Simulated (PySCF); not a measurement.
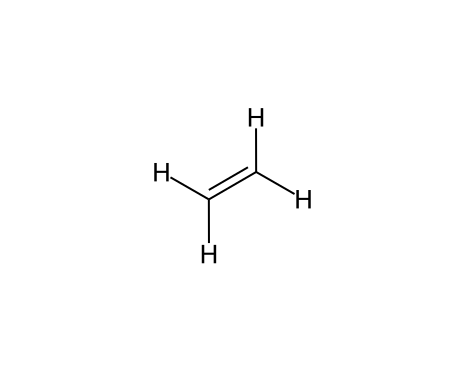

The drawing above gives the connectivity. The computed structure is the end point of a PBE0-D3(BJ)/def2-TZVP optimisation. No frequency run is at hand to confirm it as a minimum.

Describe the 3D structure.

It has 6 atoms: 2 carbon and 4 hydrogen (C2H4). As SMILES it reads `C=C`. It has no ring. Among its groups: alkene. This geometry has D2h symmetry. All atoms lie on one plane. Coordination: 2 C trigonal planar.

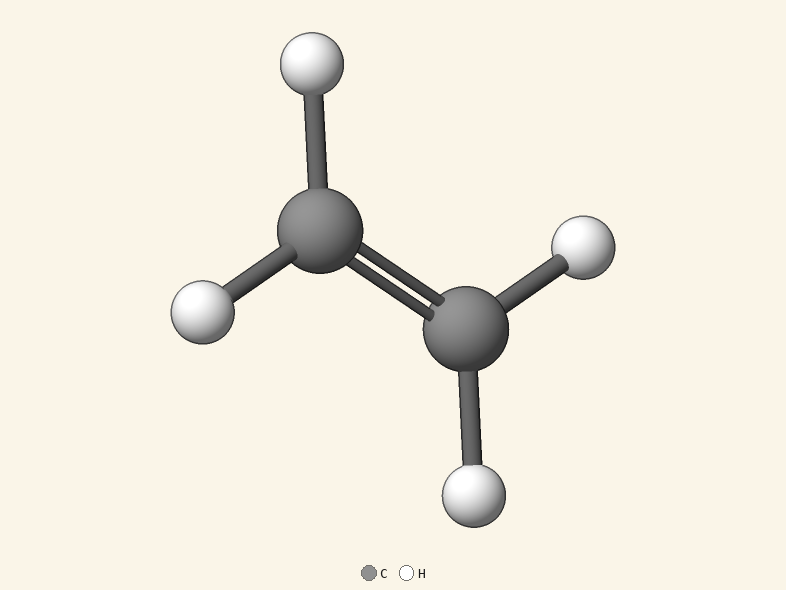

Cost: the PBE0-D3(BJ)/def2-TZVP geometry optimisation behind this (6 atoms in its input) took 22 s (wall time) on one thread of Arm Neoverse N1, with a peak memory of 0.37 GiB. The host was shared, so the time is rough.
